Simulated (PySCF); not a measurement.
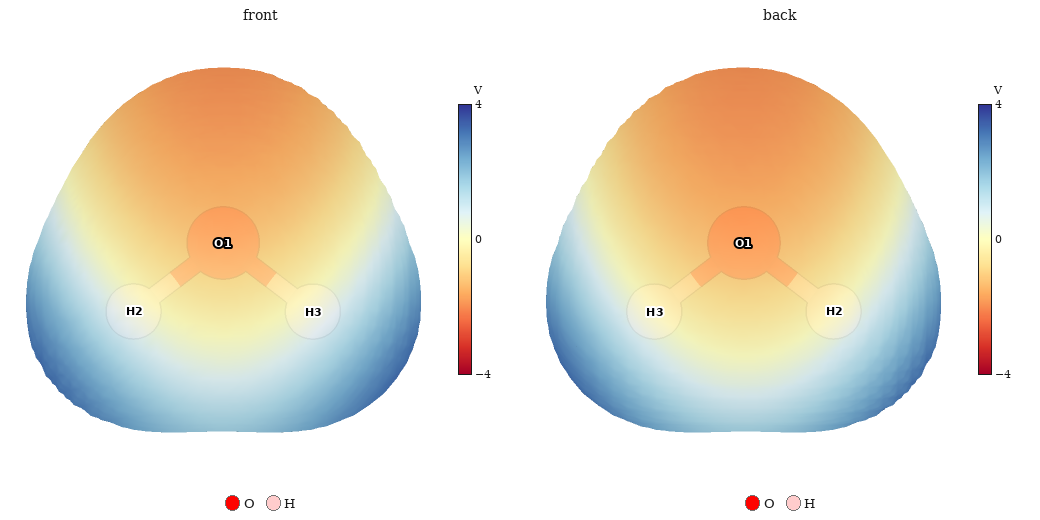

*H2O (SMILES O). The electrostatic potential painted on the density surface at 0.004 e/bohr³, seen from the front and from behind; red is negative and blue positive.*

Geometry: PBE0-D3(BJ)/def2-TZVP.

Theory: PBE0/pcSseg-2, SCF density, gas phase, non-relativistic in PySCF.

```
atom    x (Å)    y (Å)    z (Å)
   O   0.0057   0.3774   0.0021
   H  -0.7614  -0.1989  -0.0134
   H   0.7617  -0.2135  -0.0079
```

Describe the electrostatic potential map.

The most negative region (about −1.9 V) lies over O1, the most positive (about +3.3 V) over H2 and H3. O1 is a likely acceptor of a hydrogen bond.

Cost: the PBE0/pcSseg-2 NMR shielding run behind this (3 atoms in its input) took 2.3 s on one thread of Arm Neoverse N1, with a peak memory of 0.29 GiB. The host was shared with other jobs.
